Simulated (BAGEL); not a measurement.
**GaNH3F (SMILES [NH2][GaH][F]): HF/3-21G (density fitting with qzvpp-jkfit)**

What is the vertical singlet–triplet gap of GaNH3F at HF/3-21G (density fitting with qzvpp-jkfit)? 

The calculation is run with BAGEL 1.2.2.

2 further runs of the same task are left out: 1 that didn't finish, 1 set aside as unsound or not needed.

## (1) Starting point

The species is GaNH3F (6 atoms), meant as a singlet with charge 0. As SMILES, `[NH2][GaH][F]`. Geometry: a GFN2-xTB relaxation, a rough one for these elements and not checked as a minimum.

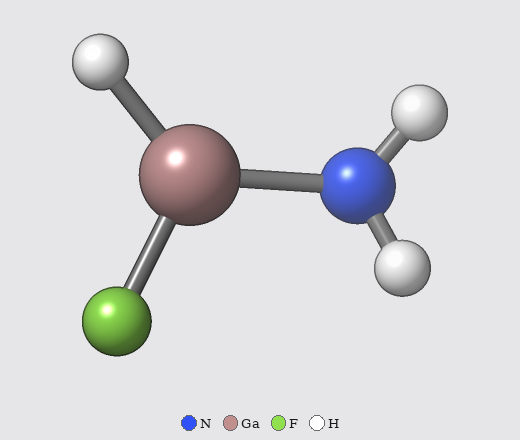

The structure, seen from a chosen angle (nitrogen blue, gallium pink, fluorine green, hydrogen white).

## (2) A single-point energy at HF/3-21G (density fitting with qzvpp-jkfit)

job.json reads:

```json
{ "bagel" : [

{
  "title" : "molecule",
  "basis" : "3-21g",
  "df_basis" : "qzvpp-jkfit",
  "angstrom" : true,
  "geometry" : [
    { "atom" : "N", "xyz" : [   -0.697790,    0.231100,   -0.723710 ] },
    { "atom" : "Ga", "xyz" : [    0.403260,   -0.094600,    0.689280 ] },
    { "atom" : "F", "xyz" : [    1.149290,   -1.664870,    0.653660 ] },
    { "atom" : "H", "xyz" : [   -1.011610,    1.151980,   -1.000660 ] },
    { "atom" : "H", "xyz" : [   -0.562460,   -0.341490,   -1.551780 ] },
    { "atom" : "H", "xyz" : [    0.719320,    0.717880,    1.933200 ] }
  ]
},
{ "title" : "hf", "charge" : 0 },
{ "title" : "print", "file" : "orbitals.molden", "orbitals" : true }

]}
```

The run is started by

```sh
$ BAGEL_NUM_THREADS=1 BAGEL job.json > job.out
```

Output:

```text
* using 1 threads per process

  ===============================================================
  ===============================================================

  *** Geometry ***

  { "atom" : "N", "xyz" : [     -1.318632,      0.436716,     -1.367614 ] },
  { "atom" : "Ga", "xyz" : [      0.762051,     -0.178768,      1.302550 ] },
  { "atom" : "F", "xyz" : [      2.171843,     -3.146148,      1.235238 ] },
  { "atom" : "H", "xyz" : [     -1.911666,      2.176927,     -1.890973 ] },
  { "atom" : "H", "xyz" : [     -1.062895,     -0.645323,     -2.932439 ] },
  { "atom" : "H", "xyz" : [      1.359318,      1.356597,      3.653219 ] },

  Number of auxiliary basis functions:      474

  Since a DF basis is specified, we compute 2- and 3-index integrals:
    o Being stored without compression. Storage requirement is 0.008 GB

  Number of basis functions:       46
  Number of electrons      :       50

    * METHOD: MOLECULE                             0.40

  *** RHF ***

  === Nuclear Repulsion ===
   196.7470133965

      * DIIS with orbital gradients will be used.

  === RHF iteration (3-21g) ===
      0      -2068.50928964          0.03580251           0.08
      1      -2068.65016480          0.02086242           0.07
      2      -2068.71188233          0.00127311           0.07
      3      -2068.71253350          0.00020843           0.06
      4      -2068.71255630          0.00009247           0.07
      5      -2068.71255891          0.00002958           0.06
      6      -2068.71255933          0.00000471           0.07
      7      -2068.71255934          0.00000110           0.06
      8      -2068.71255934          0.00000051           0.06
      9      -2068.71255934          0.00000014           0.06
     10      -2068.71255934          0.00000005           0.06
     11      -2068.71255934          0.00000002           0.06
     12      -2068.71255934          0.00000001           0.06
    * SCF iteration converged.

    * Permanent dipole moment:
           (    0.238842,    -1.085521,     0.474877) a.u.

    * METHOD: HF                                   1.17

    * METHOD: PRINT                                0.01

  ===============================================================
```

Wall time 2.1 s (1 thread of Intel Xeon at 2.50GHz (Skylake/Cascade Lake), shared host); peak memory 0.08 GiB.

## (3) The triplet

input.json reads:

```json
{ "bagel" : [

{
  "title" : "molecule",
  "basis" : "3-21g",
  "df_basis" : "qzvpp-jkfit",
  "angstrom" : "true",
  "geometry" : [
    { "atom" : "N", "xyz" : [   -0.697790,    0.231100,   -0.723710 ] },
    { "atom" : "Ga", "xyz" : [    0.403260,   -0.094600,    0.689280 ] },
    { "atom" : "F", "xyz" : [    1.149290,   -1.664870,    0.653660 ] },
    { "atom" : "H", "xyz" : [   -1.011610,    1.151980,   -1.000660 ] },
    { "atom" : "H", "xyz" : [   -0.562460,   -0.341490,   -1.551780 ] },
    { "atom" : "H", "xyz" : [    0.719320,    0.717880,    1.933200 ] }
  ]
},
{
  "title" : "uhf",
  "nopen" : 2
},
{
  "title" : "print",
  "file" : "orbitals.molden",
  "orbitals" : "true"
}

]}
```

The run is started by

```sh
$ BAGEL_NUM_THREADS=1 BAGEL input.json > input.out
```

Output:

```text
* using 1 threads per process

  ===============================================================
  ===============================================================

  *** Geometry ***

  { "atom" : "N", "xyz" : [     -1.318632,      0.436716,     -1.367614 ] },
  { "atom" : "Ga", "xyz" : [      0.762051,     -0.178768,      1.302550 ] },
  { "atom" : "F", "xyz" : [      2.171843,     -3.146148,      1.235238 ] },
  { "atom" : "H", "xyz" : [     -1.911666,      2.176927,     -1.890973 ] },
  { "atom" : "H", "xyz" : [     -1.062895,     -0.645323,     -2.932439 ] },
  { "atom" : "H", "xyz" : [      1.359318,      1.356597,      3.653219 ] },

  Number of auxiliary basis functions:      474

  Since a DF basis is specified, we compute 2- and 3-index integrals:
    o Being stored without compression. Storage requirement is 0.008 GB

  Number of basis functions:       46
  Number of electrons      :       50

    * METHOD: MOLECULE                             0.45

  *** Open-shell HF ***

  === Nuclear Repulsion ===
   196.7470133965

      * DIIS with orbital gradients will be used.

  === UHF iteration (3-21g) ===
      0      -2068.33220372          0.05449601           0.12
      1      -2068.45284111          0.03708252           0.14
      2      -2068.49702672          0.02286063           0.12
      3      -2068.52022358          0.00289281           0.13
      4      -2068.52578565          0.00201803           0.14
      5      -2068.52997754          0.00140592           0.13
      6      -2068.53402638          0.00104083           0.12
      7      -2068.53647152          0.00081144           0.13
      8      -2068.53941260          0.00054503           0.11
      9      -2068.53989282          0.00039001           0.14
     10      -2068.54063336          0.00045957           0.13
     11      -2068.54066530          0.00028673           0.13
     12      -2068.54078586          0.00020785           0.14
     13      -2068.54081718          0.00010918           0.13
     14      -2068.54084809          0.00005591           0.13
     15      -2068.54085055          0.00002914           0.13
     16      -2068.54085086          0.00001099           0.15
     17      -2068.54085106          0.00000553           0.15
     18      -2068.54085111          0.00000236           0.16
     19      -2068.54085112          0.00000072           0.15
     20      -2068.54085112          0.00000051           0.13
     21      -2068.54085112          0.00000043           0.14
     22      -2068.54085112          0.00000024           0.13
     23      -2068.54085112          0.00000016           0.14
     24      -2068.54085112          0.00000011           0.15
     25      -2068.54085112          0.00000006           0.14
     26      -2068.54085112          0.00000002           0.13
     27      -2068.54085112          0.00000001           0.13
     28      -2068.54085112          0.00000001           0.14
    * SCF iteration converged.

    * S^2 (UHF) is 2.0145

    * Permanent dipole moment:
           (    2.563761,    -0.983246,     1.791494) a.u.

    * METHOD: UHF                                  4.22

    * METHOD: PRINT                                0.00

  ===============================================================
```

It took 5.4 s on 1 thread of Intel Xeon at 2.50GHz (Skylake/Cascade Lake), shared host; peak memory 0.08 GiB.

## (4) Summary of results

Level: HF/3-21G (density fitting with qzvpp-jkfit).

| quantity | value |
| --- | --- |
| singlet: total energy | -2068.71256 Eh |
| singlet: dipole moment | 3.07 D |
| singlet: HOMO energy | -10.81 eV |
| singlet: LUMO energy | 2.37 eV |
| singlet: HOMO–LUMO gap | 13.18 eV |
| triplet: total energy | -2068.54085 Eh |
| triplet: dipole moment | 8.33 D |
| triplet: ⟨S²⟩ | 2.014 |
| vertical energy of the triplet above the singlet | 4.672 eV |

At this shape the triplet lies 4.67 eV (108 kcal/mol) above the singlet.
